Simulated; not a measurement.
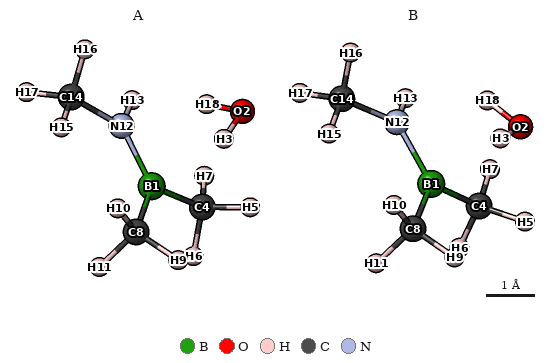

Two geometries of C3H12BNO, drawn at one scale. One is the start of a relaxation, the other its converged end. A ball-and-stick model, seen from a free direction.

Computed with RKS r2SCAN-D4/6-31G* in the program. Settings: no spin polarisation; force threshold 0.03 eV/Å; at most 50 steps.

Which geometry has the lower energy?

Answer. Structure A is the relaxed one. The run was meant to prepare an end point of a later path (reaction) calculation, from a guessed geometry; whether the relaxed structure still is that end point isn't judged here. The energy falls by 13.4 kJ/mol in 8 accepted moves (9 points after the start). Largest force component: 1.8 eV/Å at the start, 0.027 eV/Å at the end. The line search rejected the trial step at point 4 of the run, counted from 0. The largest move after the best rigid fit is that of O2, 0.40 Å. By element the largest moves are O 0.40 Å, H 0.32 Å, B 0.14 Å, C 0.11 Å, N 0.08 Å. Some distances before and after: B1–N12 1.487 → 1.415 Å, O2–H18 0.988 → 0.973 Å, B1–C8 1.581 → 1.586 Å.

Limits of the set-up: the start holds two separate molecules, 2.3 Å apart at their closest, whose relative position is a soft coordinate.

Cost: the r2SCAN-D4/6-31G* relaxation behind this (18 atoms in its input) needed 25 s (wall time) on 4 threads of Arm Neoverse V2, with a peak memory of 0.21 GiB. Command: `dft run input.yaml --threads 4 --pin off --max-ram 5120MiB --backend cpu --events-out ev --progress --plain --runs-dir out`. The host was shared, and the program was a development build.
